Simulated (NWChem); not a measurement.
# LiH: single-point calculation

- system: LiH
- method: CC2/cc-pVDZ, RHF (NWChem 7.3.0)

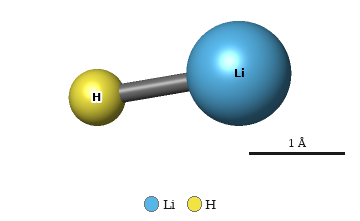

The input geometry (ball-and-stick view, seen at a tilt). Sticks mark near contacts.

The input
```python
from ase.io import read
from ase.calculators.nwchem import NWChem

system = read('hli.xyz')

calc = NWChem(
    label='hli',
    theory='tce',
    memory='2200 mb',
    basis='cc-pVDZ',
    basispar='spherical',
    scf={'nopen': '0', 'rhf': None, 'maxiter': '60', 'direct': None},
    tce={'scf': None, 'cc2': None, 'maxiter': '100'},
    task='energy',
)
system.calc = calc

e = system.get_potential_energy()
print(f"E = {e:.6f} eV")
```

File hli.xyz
```
2

Li     0.000000     0.000000     0.000000
H      0.000000     0.000000     1.595700
```

File hli.nwi
```
title "hli"

permanent_dir hli

scratch_dir hli

start hli

geometry units angstrom nocenter noautosym noautoz
  Li 0.0000000000000000e+00 0.0000000000000000e+00 0.0000000000000000e+00
  H  0.0000000000000000e+00 0.0000000000000000e+00 1.5956999999999999e+00
end

memory 2200 mb

basis spherical noprint
   * library cc-pVDZ
end

scf
  nopen 0
  rhf
  maxiter 60
  direct
end
tce
  scf
  cc2
  maxiter 100
end

task tce energy
```

Command:
```bash
export ASE_NWCHEM_COMMAND="nwchem PREFIX.nwi > PREFIX.nwo"
python run.py
```

What the program printed
```
E = -217.869987 eV
```

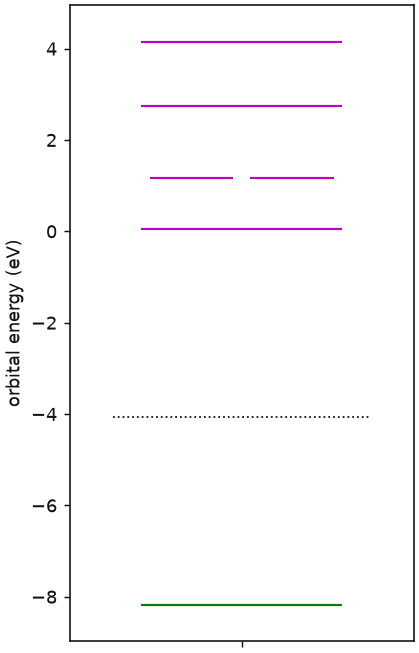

Orbital energies near the frontier (SCF reference); the dotted line parts filled from empty levels, and levels within 0.02 eV of each other stand side by side. Highest filled −8.18 eV, lowest empty 0.05 eV, 8.23 eV apart.

Summary

```csv
quantity,value
outcome,converged
total energy,−8.006574 hartree
SCF energy,−7.983620 hartree
correlation energy,−0.022954 hartree
basis functions,19
HOMO of the SCF reference,−8.18 eV
LUMO of the SCF reference,0.05 eV
hardware,"1 thread of AMD EPYC (Zen 5), 16 GiB of memory available, shared host"
wall time,1.7 s
peak memory,0.1 GiB
```
